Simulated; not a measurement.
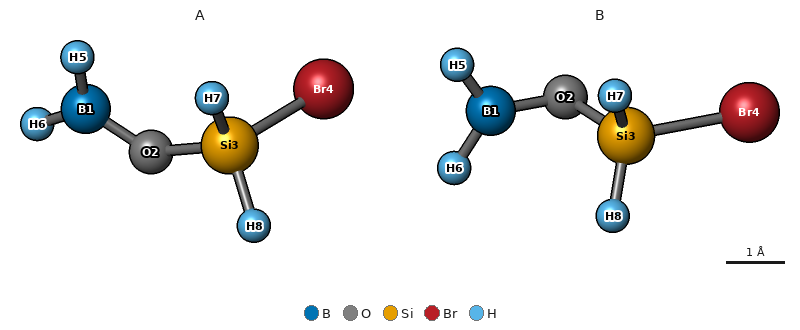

Two geometries of BSiH4OBr (coarse preliminary run), drawn at one scale. One is the start of a relaxation, the other its converged end. Style: ball-and-stick. Shown at a tilt.

All numbers below come from RKS PBE-D4/def2-SVP. Settings: force threshold 0.03 eV/Å; at most 200 steps.

Q: Which of the two is the end point?

A: Structure A is the relaxed one. The start comes from a force field. Over 16 geometry steps the energy falls by 19.4 kcal/mol. Largest force component: 2 eV/Å at the start, 0.029 eV/Å at the end. The largest move after the best rigid fit is that of O2, 1.06 Å. Largest moves by element: O 1.06 Å, H 1.04 Å, Br 0.69 Å, Si 0.30 Å, B 0.19 Å. Some distances before and after: B1–Si3 2.468 → 2.770 Å, Si3–H8 1.426 → 1.494 Å, B1–O2 1.429 → 1.362 Å, B1–H5 1.170 → 1.224 Å. Among the angles between lasting bonds that change: B1–O2–Si3 103.8° → 129.7°, H5–B1–H6 116.5° → 122.5°, H7–Si3–H8 107.9° → 113.4°. Among other motions, groups turn about B1–O2 by about 90°, O2–Si3 by about 75°.

Cost: the run behind this (8 atoms in its input) took 17 s of wall time on 4 threads of Arm Neoverse V2. The command was `dft run in.yaml --threads 4 --pin off --events-out ev --progress --plain --max-ram 10444MiB`. The host was shared with other jobs. The program was a development build.
